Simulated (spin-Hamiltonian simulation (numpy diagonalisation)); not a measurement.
# Cr³⁺: spin levels against field

Levels of a spin Hamiltonian for Cr³⁺ with the field along x. Spin S = 3/2; g = 1.9738; D = −754 MHz; E = −75.4 MHz.

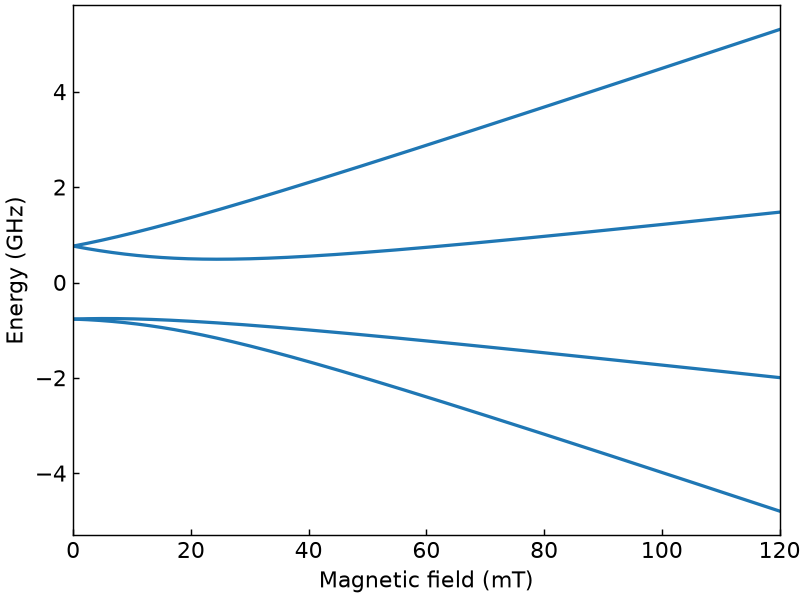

The diagram has 4 levels: 2S + 1 = 4 for the electron spin; the nucleus is left out. At zero field they fall into two groups, 1530 MHz apart. The splitting is the zero-field splitting of the electron spin. No allowed transition of 9.4 GHz occurs in this range of field. Levels 2 and 3, counted from below, come closest at 17.2 mT, where 1300 MHz still part them.

Values given without a source come from calculations.
